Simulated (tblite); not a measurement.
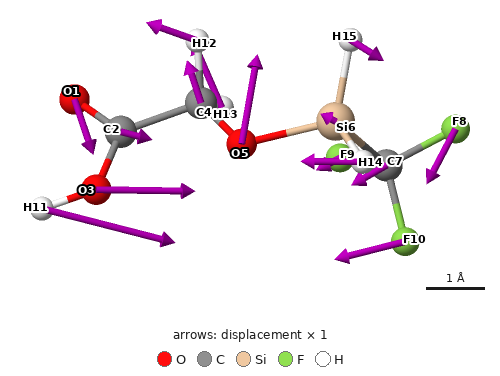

This is a relaxation of C3H5F3O3Si. The starting structure is drawn; purple arrows show the displacements, at their true length. The two geometries are superimposed by the best rigid fit.

A ball-and-stick model, seen from a free direction.

Computed with tblite 0.8.0, GFN2-xTB geometry optimisation, gas phase. 

Atoms of which element are displaced furthest, and by how much?

Hydrogen: up to 2.44 Å, against 1.76 Å for oxygen.

What did the optimiser do to the structure, and how much energy did it gain?

The largest move after the best rigid fit is that of H11, 2.44 Å. Largest moves by element: H 2.44 Å, O 1.76 Å, F 1.29 Å, C 0.79 Å, Si 0.31 Å. Near-neighbour distances that change, for instance: O3–Si6 4.348 → 2.633 Å, Si6–C7 1.867 → 1.960 Å, O5–Si6 1.691 → 1.610 Å, O1–C2 1.272 → 1.197 Å. Among the angles between lasting bonds that change: C4–O5–Si6 116.0° → 135.5°, O5–Si6–H15 114.1° → 98.8°, O5–Si6–H14 105.9° → 118.5°. Among other motions, groups turn about C4–O5 by about 170°, O5–Si6 by about 120°, Si6–C7 by about 25°. After 239 geometry steps the energy has fallen by 1.413 eV. The run took 1.9 s on 1 thread of Arm Neoverse V1, with other jobs on the host.
